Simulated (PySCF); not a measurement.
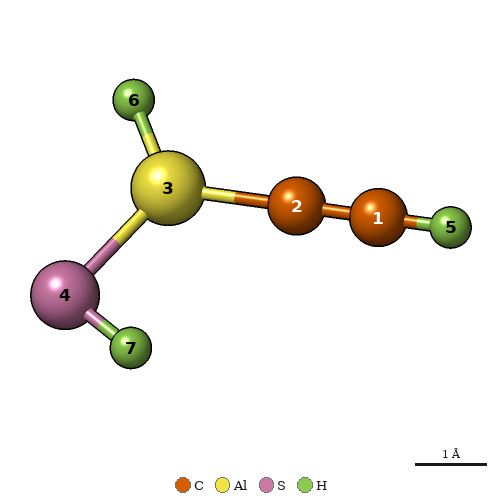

The atoms are numbered. The geometry was computed by an optimisation with PBE0-D4/def2-TZVP. No frequency run is at hand to confirm it as a minimum.

Estimate the angles C2–C1–H5, C1–C2–Al3, C2–Al3–S4, C2–Al3–H6, S4–Al3–H6, Al3–S4–H7.

| angle | degrees |
| --- | --- |
| C2–C1–H5 | 179.8 |
| C1–C2–Al3 | 179.9 |
| C2–Al3–S4 | 118.0 |
| C2–Al3–H6 | 123.0 |
| S4–Al3–H6 | 119.0 |
| Al3–S4–H7 | 92.8 |

The PBE0-D4/def2-TZVP run behind this (7 atoms in its input) took 45 s on 2 threads of Intel Xeon at 2.6 GHz. The host was shared with other jobs.
